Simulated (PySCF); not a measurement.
Run report: TlI (charge +1), single-point calculation

- system: TlI (thallium iodide), charge +1, multiplicity 2
- method: BLYP/def2-TZVPP, UKS, core potentials def2-svp (PySCF 2.14.0)

The geometry is that of the parent species in another charge or spin state. The geometry comes from this level: GFN2-xTB.

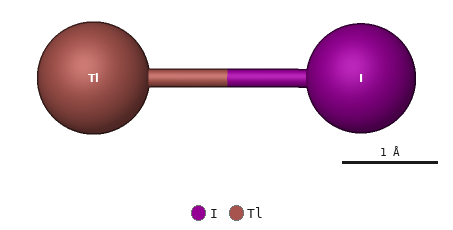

**Figure 1.** The input geometry (ball-and-stick view, seen on its broad side). Sticks mark near contacts. Bond lengths as drawn: I–Tl 2.82 Å.

**Input file (calc.py)**
```python
from pyscf import gto, dft

system = gto.M(
    atom='''
I      0.000000     0.000000     0.000000
Tl     0.000000     0.000000     5.336700
''',
    unit='bohr',
    verbose=3,
    ecp={'I': 'def2-svp', 'Tl': 'def2-svp'},
    spin=1,
    basis='def2-tzvpp',
    max_memory=1860,
    charge=1,
)

calc0 = dft.UKS(system)
calc0.xc = 'blyp'
calc0.grids.level = 5
calc0.conv_tol = 1e-10
calc0.kernel()
if not calc0.converged:
    calc0 = calc0.newton().run(calc0.mo_coeff, calc0.mo_occ)

etot = calc0.e_tot
print('Final energy', etot)
```

Command:
```bash
OMP_NUM_THREADS=1 python calc.py
```

**What the program printed**
```
WARN: HOMO -1.11582288416578 >= LUMO -1.11582288416578

WARN: HOMO -0.41016406113841 >= LUMO -0.410164061138401

WARN: HOMO -0.425762997042874 >= LUMO -0.424885158598122

WARN: HOMO -0.433853574257268 >= LUMO -0.433310026255824

WARN: HOMO -0.432279381649787 >= LUMO -0.432146639657971

WARN: HOMO -0.432231708247371 >= LUMO -0.4321128653257

WARN: HOMO -0.432520407097981 >= LUMO -0.432382789376446

WARN: HOMO -0.433440184437196 >= LUMO -0.433281251222129

WARN: HOMO -0.427923252851597 >= LUMO -0.42785719619266

WARN: HOMO -0.430248937478586 >= LUMO -0.429960370763495

WARN: HOMO -0.433134213312452 >= LUMO -0.432164260778605

WARN: HOMO -0.432235155999999 >= LUMO -0.432195213563511

WARN: HOMO -0.432180486554758 >= LUMO -0.432061117098262

WARN: HOMO -0.433105069166052 >= LUMO -0.433068221744852

WARN: HOMO -0.433297377611758 >= LUMO -0.433259078179238

WARN: HOMO -0.433438177416062 >= LUMO -0.433380816746466

WARN: HOMO -0.431388590548665 >= LUMO -0.431291366658745

WARN: HOMO -0.432157594174588 >= LUMO -0.431888798269397

WARN: HOMO -0.432037657856265 >= LUMO -0.431779366587142

WARN: HOMO -0.431741219640715 >= LUMO -0.431728491206023

WARN: HOMO -0.431789507550127 >= LUMO -0.431765158812065

WARN: HOMO -0.434132548092038 >= LUMO -0.433719561002283

WARN: HOMO -0.433095279392478 >= LUMO -0.433038490492324

WARN: HOMO -0.433357507859267 >= LUMO -0.43331128385524

WARN: HOMO -0.433589215851846 >= LUMO -0.433569298194043

WARN: HOMO -0.433679828295133 >= LUMO -0.433342545598145

WARN: HOMO -0.433221981412351 >= LUMO -0.432969458276888

WARN: HOMO -0.43312413868967 >= LUMO -0.43289143978803

WARN: HOMO -0.433440744815763 >= LUMO -0.433206697334111

WARN: HOMO -0.433425547217899 >= LUMO -0.433209577290064

WARN: HOMO -0.433308559582402 >= LUMO -0.433296416955023

WARN: HOMO -0.433311743526232 >= LUMO -0.433270798273783

WARN: HOMO -0.433180935324931 >= LUMO -0.433134112158321

WARN: HOMO -0.432902494510061 >= LUMO -0.432831602021606

WARN: HOMO -0.432931870319068 >= LUMO -0.432800350387937

WARN: HOMO -0.432863352795125 >= LUMO -0.432781851586012

WARN: HOMO -0.432502312212376 >= LUMO -0.432388691599047

WARN: HOMO -0.432702878541959 >= LUMO -0.432697671314662

WARN: HOMO -0.432729128636126 >= LUMO -0.43270642548756

SCF not converged.
SCF energy = -469.905924774999 after 50 cycles  <S^2> = 0.75211655  2S+1 = 2.0021154

WARN: HOMO -0.4324700721248193 > LUMO -0.4331601948420795 was found in the canonicalized orbitals.

converged SCF energy = -469.919821614025  <S^2> = 0.75202041  2S+1 = 2.0020194
Final energy -469.9198216140254
```

**Summary**

| quantity | value |
| --- | --- |
| outcome | converged |
| total energy | −469.919822 hartree |
| basis functions | 100 |
| ⟨S²⟩ | 0.752 |
| hardware | 1 thread of Arm Neoverse N1, 24 GiB of memory available, shared host |
| wall time | 3.8 min |
| peak memory | 0.59 GiB |

**Notes**

Further notes kept with the run: dipole of an ion depends on the origin; occupied level above an empty one.
